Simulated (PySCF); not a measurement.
# C4H5NOSi: the cost of one run

Computed with PySCF 2.14.0, with density-fitted response routines of our own, on a single molecule in the gas phase. Atoms are numbered from 0 throughout.

## 1. The starting structure

12 atoms, charge 0, multiplicity 1; geometry from: GFN2-xTB. The atoms were then displaced at random by about 0.01 Å, so the start is not that level's minimum.

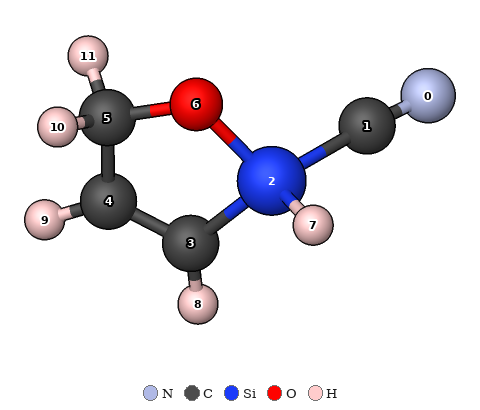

As it starts; nitrogen light blue, carbon dark grey, silicon blue, oxygen red, hydrogen pink, atoms numbered; sticks join atoms by distance.

## 2. Geometry optimisation at PBE0-D3(BJ)/def2-SVP

Job settings and geometry (Å):

```
{"job": {"xc": "PBE0", "basis": "def2-SVP", "d3": "d3bj", "grid": 1, "shake": 0.01, "kind": "geom"}, "charge": 0, "multiplicity": 1}
N      2.797650     0.428440    -2.328160
C      2.148800     0.153460    -1.420490
Si     1.143920    -0.385690     0.065950
C     -0.480020    -1.087380    -0.397300
C     -1.437210    -0.275040     0.085740
C     -0.915210     0.930720     0.829830
O      0.503200     0.901090     0.834580
H      2.049160    -1.114780     0.976890
H     -0.752150    -1.978050    -0.922830
H     -2.506460    -0.385470     0.019980
H     -1.270340     0.926950     1.880680
H     -1.241650     1.857490     0.366100
```

Started as:

```sh
$ OMP_NUM_THREADS=1 python probes_run.py task.json out
```

The driver reads the jobs from task.json and runs them one after another.

Q: Estimate the wall time and peak memory of this first job on 1 thread of Arm Neoverse V1, shared host.

About 54 s, with a peak of 0.53 GiB.
